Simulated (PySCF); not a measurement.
**SiHCl$_{2}$: geometry relaxation**

SiHCl$_{2}$, multiplicity 2, computed with PBE0-D3(BJ)/def2-SVP geometry optimisation, gas phase (PySCF 2.14.0).

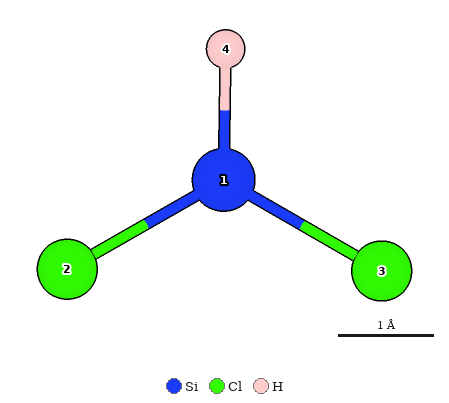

Fig. 1: The input geometry (ball-and-stick view, seen on its broad side; atoms are numbered from 1 in the order of the input).

## The input
```
{"job": {"xc": "PBE0", "basis": "def2-SVP", "d3": "d3bj", "grid": 1, "kind": "geom"}, "charge": 0, "multiplicity": 2}
Si     0.018911    -0.003136     0.102843
Cl    -0.976673    -1.648727    -0.521509
Cl     1.921004    -0.049252    -0.580379
H      0.016154     0.061923     1.552810
```

The first line tells a small driver script what to run in PySCF; the rest is the geometry in Å.

Command:
```bash
OMP_NUM_THREADS=1 python <driver script> task.json out
```

## Output
```
step   0  E = -1209.73503793  max force = 0.016589
step   1  E = -1209.73701125  max force = 0.005369
step   2  E = -1209.73718364  max force = 0.000582
step   3  E = -1209.73718578  max force = 0.000238
optimisation converged
```

## Trajectory as extended XYZ (Å, eV, eV/Å), 4 frames, from step=0 to step=3
```
4
Properties=species:S:1:pos:R:3:forces:R:3 step=0 energy=-32918.56710
Si    0.0189   -0.0031    0.1028   -0.4457   0.8053  -0.4414
Cl   -0.9767   -1.6487   -0.5215   -0.4280  -0.7316  -0.1947
Cl    1.9210   -0.0493   -0.5804    0.8198  -0.0128  -0.2169
H     0.0162    0.0619    1.5528    0.0540  -0.0609   0.8530
4
Properties=species:S:1:pos:R:3:forces:R:3 step=1 energy=-32918.62080
Si   -0.0080    0.0319    0.0704    0.1372  -0.2761  -0.0894
Cl   -1.0054   -1.6937   -0.5201    0.1303   0.2207   0.0512
Cl    1.9613   -0.0125   -0.5862   -0.2474   0.0151   0.0370
H     0.0251    0.0368    1.5669   -0.0201   0.0403   0.0011
4
Properties=species:S:1:pos:R:3:forces:R:3 step=2 energy=-32918.62549
Si   -0.0055    0.0211    0.0785    0.0016  -0.0300  -0.0011
Cl   -0.9908   -1.6957   -0.5119    0.0176   0.0189   0.0087
Cl    1.9411   -0.0054   -0.6063   -0.0280   0.0059   0.0032
H     0.0292    0.0422    1.5752    0.0088   0.0052  -0.0108
4
Properties=species:S:1:pos:R:3:forces:R:3 step=3 energy=-32918.62555
Si   -0.0098    0.0175    0.0806   -0.0122   0.0090   0.0084
Cl   -0.9837   -1.7067   -0.5003   -0.0012  -0.0123   0.0032
Cl    1.9291    0.0075   -0.6205    0.0073   0.0032  -0.0070
H     0.0385    0.0438    1.5764    0.0060   0.0001  -0.0046
```

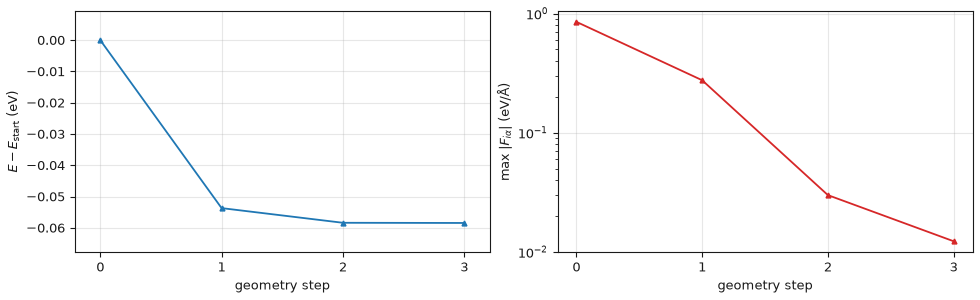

Fig. 2: Progress of the relaxation, step by step (steps are counted from 0).

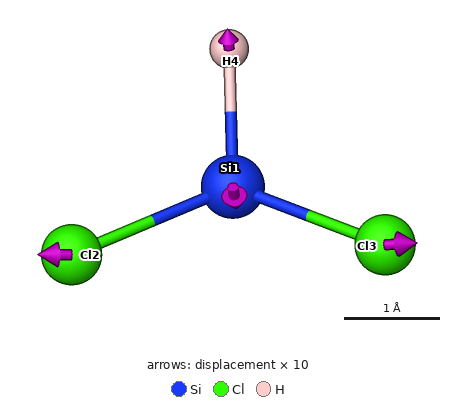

Fig. 3: The starting structure with the displacements as pink arrows, magnified 10 times (ball-and-stick view, seen at a tilt). The two geometries are laid on each other by the best rigid fit. Over 3 geometry steps the energy falls by 0.058 eV. Largest force component: 0.85 eV/Å at the start, 0.012 eV/Å at the end. The largest move after the best rigid fit is that of Si1, 0.039 Å. By element the largest moves are Si 0.039 Å, Cl 0.037 Å, H 0.024 Å. Among the contacts that change: Si1–H4 1.451 → 1.497 Å, Si1–Cl2 2.022 → 2.064 Å. (Atoms are counted from 1 in the order of the input.)

## Summary

```json
{"quantity": "outcome", "value": "converged"}
{"quantity": "total energy", "value": "−1209.737186 hartree"}
{"quantity": "⟨S²⟩", "value": "0.752"}
{"quantity": "dipole moment", "value": "1.21 D"}
{"quantity": "point group", "value": "Cs"}
{"quantity": "hardware", "value": "1 CPU thread, shared host"}
{"quantity": "wall time", "value": "6 s"}
{"quantity": "peak memory", "value": "0.45 GiB"}
```
